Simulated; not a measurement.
## Screened interactions in TcSe2 (1T sheet)

How strongly is the local Coulomb interaction screened in TcSe2 (1T sheet)?

Method: non-magnetic LDA, then constrained RPA, plane waves, PAW.

### 1. Set-up

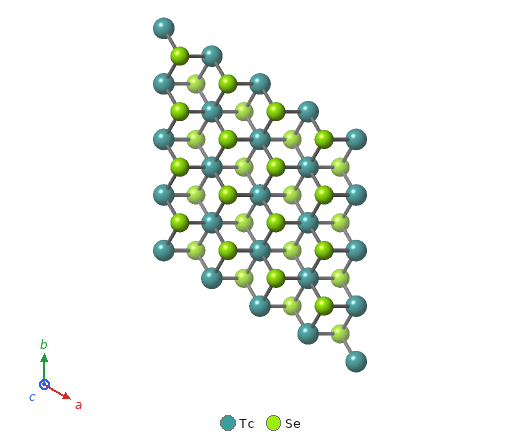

Start, viewed from above; technetium teal, selenium green. 4×4×1 cells are drawn. Some periodic images of atoms are drawn too.

The cell holds 3 atoms: 1 Tc and 2 Se. Cell: a = 3.100 Å, b = 3.100 Å, c = 29.947 Å, α = 90.0°, β = 90.0°, γ = 120.0°. Vacuum lies along c.

The structure was relaxed with LDA. The structure was generated from a model, not taken from a measurement. At the settings of the band run the largest force is still 0.08 eV/Å. The runs that relaxed it are not among those shown. The program's search for lower electronic states was switched off, so nothing shows that the state found is the lowest. The default PAW set here is soft_2. Its files were made with PBE. The Coulomb interaction is cut off across the vacuum.

### 2. LDA bands and orbital weights

This step: DFT, LDA, plane waves, PAW.

The input, input.yaml:

```yaml
crystal:
  lattice:
    - [2.19186057, -2.19186057, 0.0]
    - [-2.19186057, 0.0, -2.19186057]
    - [17.28985399, 17.28985399, -17.28985399]
  atoms:
    - { symbol: Tc, position: [0.0, 0.0, 0.3184544851] }
    - { symbol: Se, position: [0.3333333333, 0.6666666667, 0.3767964805] }
    - { symbol: Se, position: [0.6666666667, 0.3333333333, 0.2601124896] }
  periodic: [true, true, false]
kpoints:
  mp_grid: { grid: [12, 12, 1] }
  band_path:
    path:
      - [0.0, 0.0, 0.0]
      - [0.5, 0.0, 0.0]
      - [0.33333333, 0.33333333, 0.0]
      - [0.0, 0.0, 0.0]
    npoints: 10
hamiltonian:
  xc: lda
scf:
  occupations: { method: gaussian, width: 0.08 }
  n_extra_bands: 19
  max_iter: 150
  lower_state_search: "off"
output:
  eigenvalues: true
  forces: true
  stress: true
  fatbands: true
  write_density: true
  write_potential: true
  elf: true
  volumetric_format: npy
```

Launch:

```bash
> dft run input.yaml --threads 4 --pin off --max-ram 14745MiB --backend cpu --events-out ev --progress --plain --runs-dir out
```

Numbers of over 12 decimals in the logs are rounded to 6 here.

Log:

```text
scf.n_extra_bands = 19 over 24 filled bands (N_el = 47.0): the run solves 43 bands
Engine: dft, aarch64-unknown-linux-gnu
Pseudopotentials: kind: paw
Pseudopotential: Tc, paw, valence charge 15, recommended cutoff 500 eV (normal), Tc.paw
Pseudopotential: Se, paw, valence charge 16, recommended cutoff 420 eV (normal), Se.paw
Functional definition: SPW92
  exchange = slater_x
  correlation = pw_c
Crystal: 3 atoms, lattice volume = 249.194 Å³
Basis set: ecut = 500 eV, 6349 PW (Γ)
Bands: 43, of which v1, the nominal top of the filled ones, is band 24 counted from 1 (23 counted from 0)
Symmetry: 12 space group operations
Space group: P-3m1 (ITA 164), of the structure as read, at distance tolerance 6.3e-5 Å
k-points: 19 of 144
Non-local potential: Tc, projectors of the file, l = 0: 3, l = 1: 3, l = 2: 2, l = 3: 2
Non-local potential: Se, projectors of the file, l = 0: 2, l = 1: 2, l = 2: 3, l = 3: 1
PAW form: soft (Blöchl's): semilocal exchange-correlation on the pseudo side does not see the compensation charge
PAW frozen core: Tc, regenerated for the run's functional, and the local potential with it (the file was generated under x = pbe(κ = 0.804, μ = 0.219515), c = pbe(β = 0.066725))
PAW frozen core: Se, regenerated for the run's functional, and the local potential with it (the file was generated under x = pbe(κ = 0.804, μ = 0.219515), c = pbe(β = 0.066725))
PAW one-centre angular grid: Tc, 590 points (default); XC on 64 Gauss nodes
PAW one-centre angular grid: Se, 590 points (default); XC on 64 Gauss nodes
Initial density: superposition of atomic densities (neutral atoms: chi_scale 0, normalization atom)
Initial wavefunctions: pseudopotential atomic-orbital guess
Functional: x = slater, c = lda
SCF iter   1: F=—  HF=-16049.400953 eV  |F-HF|=—  |Δ(HF+E_count)|=         —  Δρ=2.57e-2  dr2=7.79e0  ethr=3.10e-3  ⟨swp⟩=12.8  Hψ=6359  notcnv=0  defer=133
preconditioner: auto → LDOS  [metal: Δε(μ)=0.057 eV  Ē_g=14.805 eV  σ=0.080 eV  W_gap=0.38  n_scr=18 (ndim 8)  ℏωp=10.3 eV  f_vac=0.753  D(μ)=4.45/eV (n_scr^D=16)  β→1.0]
SCF iter   2: F=—  HF=-16048.587295 eV  |F-HF|=—  |Δ(HF+E_count)|=   8.14e-1  Δρ=1.50e-2  dr2=8.08e-1  ethr=3.10e-3  ⟨swp⟩=3.7  Hψ=1513  notcnv=0  defer=250
SCF iter   3: F=—  HF=-16048.499756 eV  |F-HF|=—  |Δ(HF+E_count)|=   8.75e-2  Δρ=5.71e-3  dr2=2.76e-1  ethr=1.72e-3  ⟨swp⟩=3.1  Hψ=1063  notcnv=0  defer=250
SCF iter   4: F=—  HF=-16048.457320 eV  |F-HF|=—  |Δ(HF+E_count)|=   4.24e-2  Δρ=1.85e-3  dr2=1.12e-2  ethr=5.88e-4  ⟨swp⟩=3.1  Hψ=1137  notcnv=0  defer=250
SCF iter   5: F=—  HF=-16048.456966 eV  |F-HF|=—  |Δ(HF+E_count)|=   3.53e-4  Δρ=3.40e-4  dr2=2.51e-4  ethr=2.38e-5  ⟨swp⟩=3.2  Hψ=1291  notcnv=0  defer=246
SCF iter   6: F=—  HF=-16048.457043 eV  |F-HF|=—  |Δ(HF+E_count)|=   7.63e-5  Δρ=1.02e-4  dr2=1.57e-5  ethr=5.35e-7  ⟨swp⟩=3.9  Hψ=1343  notcnv=0  defer=246
SCF iter   7: F=—  HF=-16048.456897 eV  |F-HF|=—  |Δ(HF+E_count)|=   1.46e-4  Δρ=2.36e-5  dr2=9.51e-7  ethr=3.35e-8  ⟨swp⟩=3.5  Hψ=1359  notcnv=0  defer=246
SCF iter   8: F=—  HF=-16048.456897 eV  |F-HF|=—  |Δ(HF+E_count)|=   6.70e-8  Δρ=6.15e-6  dr2=1.00e-7  ethr=2.13e-10  ⟨swp⟩=34.7  Hψ=12034  notcnv=0
SCF iter   9: F=-16048.456897 eV  HF=-16048.456897 eV  |F-HF|=3.91e-9  |Δ(HF+E_count)|=   2.28e-9  Δρ=2.57e-6  dr2=1.19e-8  ethr=2.13e-10  ⟨swp⟩=16.5  Hψ=6190  notcnv=0
SCF 1 converged in 9 iterations: F = -16048.456897 eV  dr2 = 1.19e-8
  greatest PAW one-centre occupation: 1.000 electrons in one spin orbital (limit 2), on the Se atom at site 2 (counted from 0), in its partial waves of l = 2
NSCF: frozen V_eff on 31 k-points
WARN: The output density's exchange-correlation potential varies sharply where the density is thin. Do not read a vacuum level from v_tot or v_xc, or from such a field of the output density. On a cell that repeats whose density bears no net charge and no dipole along the vacuum's axis use v_es (v_loc + v_h of the components); under efield.dipole_correction with no amplitude use v_es + v_field, which holds any externa [...]
SCF converged after 9 iterations
Free energy (F): -16048.456897 eV
Harris-Foulkes:  -16048.456897 eV  (|F-HF|=3.91e-9)
Internal energy: -16048.443029 eV  (E = F + TS)
E sigma→0 (E₀):  -16048.449963 eV
Entropy (-TS):   -0.013868 eV (-4.623 meV/atom)
Fermi energy:    -4.813411 eV
--- Per-component energies (eV) ---
  E_band       = -1677.283109
  E_kinetic    = 865.061408
  E_local      = -143561.423304  (includes V_loc(G=0)·N_el)
  E_nonlocal   = -883.411574
  E_hartree    = 71047.352176
  E_xc         = -445.958249
  E_vxc        = -492.460538  (∫ρ·V_xc dr)
  E_paw        = -6818.955015  (= ΣΔE_a)
  E_vpaw       = 300.228356  (= ΣTr[D̂ρ^β])
  E_aug_tail   = -0.000446  (compensation charges beyond the density's cutoff)
  E_ewald      = 63743.945530
  E_core_change = 4.946446  (= ΣΔE_core)
  E_smearing   = -0.013868  (= −TS)
  E_closure    = -0.000000  (closes the sum)
  Σ components = -16048.456897   (vs F -16048.456897, Δ=0.00e0)
--- Forces (eV/Å), atoms counted from 1 ---
  atom   1  Tc    -0.00000000     0.00000000     0.00000000
  atom   2  Se     0.04587065     0.04587065    -0.04587065
  atom   3  Se    -0.04587065    -0.04587065     0.04587065
  max |Σ_I F_I| component: 6.94e-18 eV/Å
--- 2D stress c σ (N/m, compression-positive) ---
       -0.287742       0.143871      -0.143871
        0.143871      -0.287742      -0.143871
       -0.143871      -0.143871      -0.287742
  P = ½ c Tr σ = -0.4316 N/m
--- Band table (eV; the first three rows and the last of 19) ---
  k-point 0: bands = [... 20 lower, -7.1712, -6.1826, -6.1826, -3.5485, -3.5485, -1.4015 (-1.4015°), -1.4015 (-1.4015°), -0.8747 (-0.8755°), ... 15 higher]
  k-point 1: bands = [... 20 lower, -7.1586, -6.3565, -6.3161, -4.0429, -3.5198, -2.0652, -1.5364 (-1.5364°), -0.6841 (-0.6851°), ... 15 higher]
  k-point 2: bands = [... 20 lower, -7.2873, -6.7077, -6.5192, -4.6983, -3.5734, -3.0726, -1.7672, -0.2506 (-0.2516°), ... 15 higher]
  k-point 18: bands = [... 20 lower, -8.7865, -8.7865, -5.2121, -5.2121, -4.3772, -2.3772, -2.3772, 0.8829, ... 15 higher]
  ° read free of the cell's end (the report's vacuum.weakly_bound_levels)
  °? not known for the slab's own: over its row's bound_up_to_ev there, or no deeper under its free states than its continued_xc_part_ev in size
```

The job ended after 13 s (4 threads of Arm Neoverse V1, shared host; peak memory 0.74 GiB; 48 s of CPU time).

In the SCF lines HF is the Harris–Foulkes energy and dr2 the Hartree energy of the density residual, in eV; the loop may stop once dr2 is under the threshold and the program's other checks hold. Hψ counts applications of the Hamiltonian.

Electronic bands along the path, in eV, zero at the Fermi level:

```tsv
point	band 20	band 21	band 22	band 23	band 24	band 25	band 26	band 27
Γ	-3.24	-2.36	-1.37	-1.37	1.26	1.26	3.41	3.41
M	-3.67	-2.98	-2.80	-0.80	0.58	0.71	2.83	3.29
K	-4.40	-3.97	-3.97	-0.40	-0.40	0.44	2.44	2.44
Γ	-3.24	-2.36	-1.37	-1.37	1.26	1.26	3.41	3.41
```

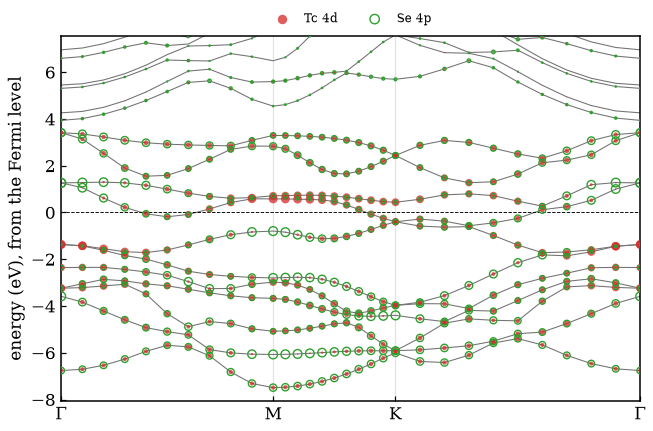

Electronic bands along the path; dots are coloured as in the legend, and their area grows with the weight.

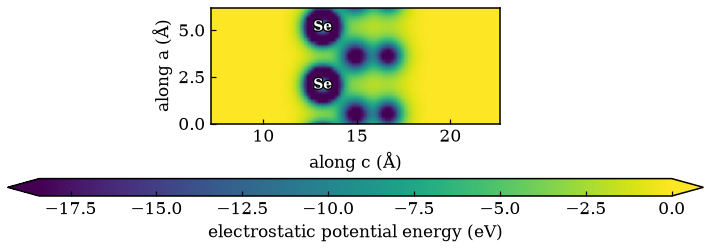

Electrostatic potential energy in the ca plane at fractional y = 0.333, with atoms of Se within 0.2 Å of it. With pseudopotentials it is smooth inside the atoms' cores, unlike the true potential. The far vacuum is left out of the map.

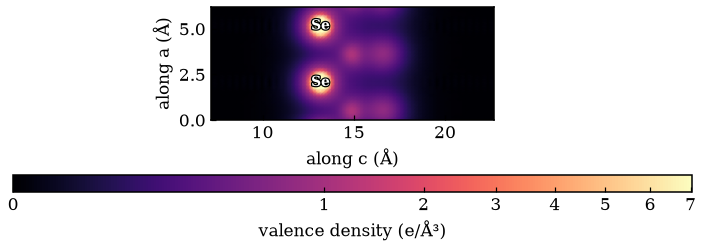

Valence density in the ca plane at fractional y = 0.333, with atoms of Se within 0.2 Å of it. It is the smooth field of the valence electrons, not physical close to the nuclei. The colour scale is stretched toward low values. The far vacuum is left out of the map.

### 3. Constrained RPA: Tc t2g + anion p, bands v8 to c1, 6×6×1 mesh, medium accuracy

Constrained RPA screens the interaction with every transition except those inside the target bands, which a later many-body model would treat itself.

This step: constrained RPA on LDA, plane waves, PAW.

input.yaml, the sections that differ from step 2:

```yaml
kpoints:
  mp_grid: { grid: [12, 12, 1] }
output:
  crpa:
    kmesh: [6, 6, 1]
    target_bands: [v8, c1]
    projections:
      - { species: Tc, l: d, shell: 4, orbitals: [dxz, dyz, dxy] }
      - { species: Se, l: p, shell: 4 }
  local_orbitals:
    kmesh: [12, 12, 1]
    orbitals:
      - { species: Tc, l: d, shell: 4, orbitals: [dxz, dyz, dxy] }
      - { species: Se, l: p, shell: 4 }
    window: { bands: [v8, c1] }
    seedname: lo
# crystal, hamiltonian, scf: as in step 2
```

Log:

```text
[...]
Crystal: 3 atoms, lattice volume = 249.194 Å³
Basis set: ecut = 500 eV, 6349 PW (Γ)
Bands: 43, of which v1, the nominal top of the filled ones, is band 24 counted from 1 (23 counted from 0)
Symmetry: 12 space group operations
[...]
k-points: 19 of 144
[...]
SCF iter   1: F=—  HF=-16049.400795 eV  |F-HF|=—  |Δ(HF+E_count)|=         —  Δρ=2.57e-2  dr2=7.79e0  ethr=3.10e-3  ⟨swp⟩=12.8  Hψ=6359  notcnv=0  defer=133
[...]
SCF iter   9: F=-16048.456897 eV  HF=-16048.456897 eV  |F-HF|=3.45e-9  |Δ(HF+E_count)|=   2.22e-9  Δρ=2.57e-6  dr2=1.15e-8  ethr=2.13e-10  ⟨swp⟩=5.4  Hψ=2612  notcnv=0
SCF 1 converged in 9 iterations: F = -16048.456897 eV  dr2 = 1.15e-8
[...]
NSCF: frozen V_eff on 22 k-points
[...]
cRPA screening: q 1/36
cRPA screening: q 2/36
cRPA screening: q 6/36 (q-point 3)
cRPA screening: q 10/36 (q-point 4)
cRPA screening: q 12/36 (q-point 8)
cRPA screening: q 14/36 (q-point 9)
cRPA screening: q 18/36 (q-point 10)
cRPA screening: q 22/36 (q-point 11)
cRPA screening: q 26/36 (q-point 12)
cRPA screening: q 28/36 (q-point 15)
cRPA screening: q 30/36 (q-point 16)
cRPA screening: q 34/36 (q-point 17)
cRPA screening: q 36/36 (q-point 22)
SCF converged after 9 iterations
Free energy (F): -16048.456897 eV
[...]
Internal energy: -16048.443029 eV  (E = F + TS)
E sigma→0 (E₀):  -16048.449963 eV
Entropy (-TS):   -0.013868 eV (-4.623 meV/atom)
Fermi energy:    -4.813411 eV
[...]
--- Band table (eV; the first three rows and the last of 19) ---
  k-point 0: bands = [... 20 lower, -7.1712, -6.1826, -6.1826, -3.5485, -3.5485, -1.4015, -1.4015, -0.8747, ... 15 higher]
  k-point 1: bands = [... 20 lower, -7.1586, -6.3565, -6.3161, -4.0429, -3.5198, -2.0652, -1.5364, -0.6841, ... 15 higher]
  k-point 2: bands = [... 20 lower, -7.2873, -6.7077, -6.5192, -4.6983, -3.5734, -3.0726, -1.7672, -0.2506, ... 15 higher]
  k-point 18: bands = [... 20 lower, -8.7865, -8.7865, -5.2121, -5.2121, -4.3772, -2.3772, -2.3772, 0.8829, ... 15 higher]
  the weakly bound empty levels are not read free of the cell's end (no_gap_told)
--- cRPA (band scheme, projected local orbitals): target bands 17..25 (1-based), 9 Wannier function(s), 6×6×1 mesh, 50 bands' worth read of 55 solved, ecut_chi 136.0 eV, v(q+G=0) probe_charge, pair densities all_electron ---
  bands read: the sum over 50 bands ends inside a degenerate multiplet in 2 slots, whose members it reads at an even weight; the widest, k=14: bands 50 to 51 (counted from 1) at 1/2 each
  χ-basis size per q: N_G = 831..915
  window electrons = 15.0000, filled by tetrahedron_uncorrected; constrained ε̄⁻¹(q = 0, 0) head = 0.526775; min gauge Gram eig = 0.2213
  Kanamori averages over each shell's own Wannier functions (sites counted from 0, functions from 1):
  Each shell's averages of U are screened by what lies outside the whole window alone: parameters of one model of all the shells.
    Site 0, 4D, 3 of 5 d orbitals (Wannier functions 1, 2, 3; wannier90's mr 2, 3, 5):
      screened: U = 3.4547 eV, U' = 2.6466 eV, J = 0.3896 eV
      screened, to within: U = 5.5e-3 eV, U' = 5.5e-3 eV, J = 7.0e-4 eV
      bare: V = 13.8837 eV, V' = 12.7558 eV, J = 0.5445 eV
    Site 1, 4P, 3 of 3 p orbitals (Wannier functions 4, 5, 6; wannier90's mr 1, 2, 3):
      screened: U = 3.2138 eV, U' = 2.4005 eV, J = 0.2908 eV
      screened, to within: U = 5.5e-3 eV, U' = 5.5e-3 eV, J = 7.8e-4 eV
      bare: V = 10.4121 eV, V' = 8.9179 eV, J = 0.4773 eV
    Site 2, 4P, 3 of 3 p orbitals (Wannier functions 7, 8, 9; wannier90's mr 1, 2, 3):
      screened: U = 3.2138 eV, U' = 2.4005 eV, J = 0.2908 eV
      screened, to within: U = 5.5e-3 eV, U' = 5.5e-3 eV, J = 7.8e-4 eV
      bare: V = 10.4121 eV, V' = 8.9179 eV, J = 0.4773 eV
  Hermiticity witness max|P − P†| over intra, direct and exchange elements: 1.95e-14 eV (screened), 4.44e-16 eV (bare)
  Reality witness max|Im| over intra, direct and exchange elements: 2.71e-12 eV (screened), 7.25e-12 eV (bare)
```

Run time: 8.4 min. Hardware: 4 threads; peak memory 2.1 GiB.

Numbers from this step:

```yaml
u: 3.455 eV
u_prime_inter_orbital: 2.647 eV
j: 0.3896 eV
bare_v: 13.88 eV
bare_j: 0.5445 eV
stated_bound_on_u: 0.005456 eV
u_over_bare_v: 0.2488
electrons_in_the_window: 15
head_of_the_constrained_inverse_dielectric_matrix: 0.5268
least_eigenvalue_of_the_projection_s_overlap: 0.2213
target_functions: 9
bands_in_the_sums: 50
r_m_s_miss_of_the_model_bands: 0.007586 eV
width_of_the_target_bands: 8.789 eV
weight_of_the_projected_orbitals_in_the_window: 0.9480
```

On the Tc t2g shell, screening brings the on-site interaction from 13.9 eV down to U = 3.45 eV.

Kanamori averages over each shell's functions. Crpa shells, by row:

```tsv
site	element	shell	orbitals	U (eV)	U' (eV)	J (eV)	bare V (eV)	bare V' (eV)	bare J (eV)	bound on U (eV)
1	Tc	4D	3	3.455	2.647	0.3896	13.88	12.76	0.5445	0.005456
2	Se	4P	3	3.214	2.4	0.2908	10.41	8.918	0.4773	0.005444
3	Se	4P	3	3.214	2.4	0.2908	10.41	8.918	0.4773	0.005444
```

Projected local orbitals of the target window. The electronic bands at the labelled points (eV, zero at the Fermi level; # counts the bands kept):

```tsv
point	#4	#5	#6	#7	#8	#9
Γ	-3.24	-2.36	-1.37	-1.37	1.26	1.26
M	-3.67	-2.98	-2.80	-0.80	0.58	0.71
K	-4.40	-3.97	-3.97	-0.40	-0.40	0.44
Γ	-3.24	-2.36	-1.37	-1.37	1.26	1.26
```

The same for Kohn-Sham, solved directly:

```tsv
point	#4	#5	#6	#7	#8	#9
Γ	-3.24	-2.36	-1.37	-1.37	1.26	1.26
M	-3.67	-2.98	-2.80	-0.80	0.58	0.71
K	-4.40	-3.97	-3.97	-0.40	-0.40	0.44
Γ	-3.24	-2.36	-1.37	-1.37	1.26	1.26
```

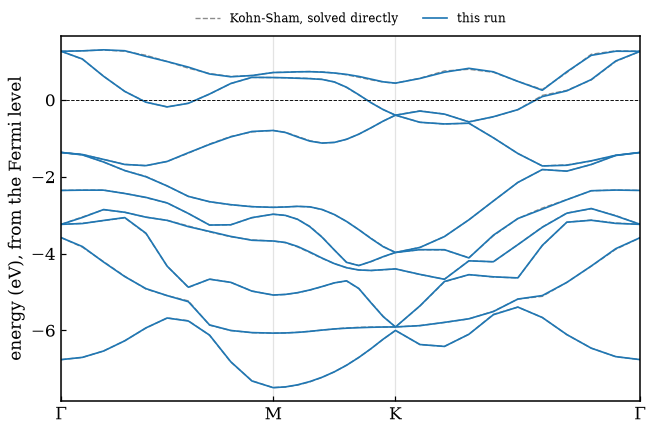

Electronic bands along the path; dashed: Kohn-Sham, solved directly.

Onsite levels, by row:

```tsv
orbital	level less Fermi level (eV)
Tc1 dxz	-1.815
Tc1 dyz	-1.815
Tc1 dxy	-1.815
Se2 pz	-3.462
Se2 px	-3.462
Se2 py	-3.462
Se3 pz	-3.462
Se3 px	-3.462
Se3 py	-3.462
```

Largest distinct elements between sites. Hoppings, by row:

```tsv
from	to	cell	distance (Å)	t (eV)
Se3 py	Tc1 dyz	1 1 0	2.501	0.9277
Se3 py	Se2 py	-1 -1 0	5.002	0.894
Tc1 dxy	Tc1 dxy	-1 0 0	3.1	-0.6671
Se2 px	Se2 py	1 0 0	3.1	-0.4947
Se2 pz	Se2 pz	1 1 0	3.1	0.4136
Se3 px	Se3 pz	0 -1 0	3.1	0.3175
Se3 py	Se2 py	0 0 0	3.926	0.2824
Se3 px	Tc1 dxz	1 0 0	2.501	-0.2658
Tc1 dxy	Tc1 dxz	1 1 0	3.1	0.2606
Se3 px	Se2 pz	1 0 0	3.926	0.2013
Tc1 dyz	Tc1 dyz	1 0 0	3.1	0.1866
Se3 px	Se3 px	-1 -1 0	3.1	-0.1295
```

(Part 1 of 2 ends here.)

[Paths, hosts, dates, memory and timing lines, banners, echoed tables and standing remarks are left out of the program output.]

[Logs are printed without paths, hosts, clocks, repeated set-up lines and the standing remarks that a program may print on its own settings, such as how far it seeks lower states.]

[Runs of the session that timed out or met a known fault of the program may be left out.]

[Hosts, paths, dates, database ids (printed as entryN), source tags and the programs' standing remarks are cut or masked in the printed files.]
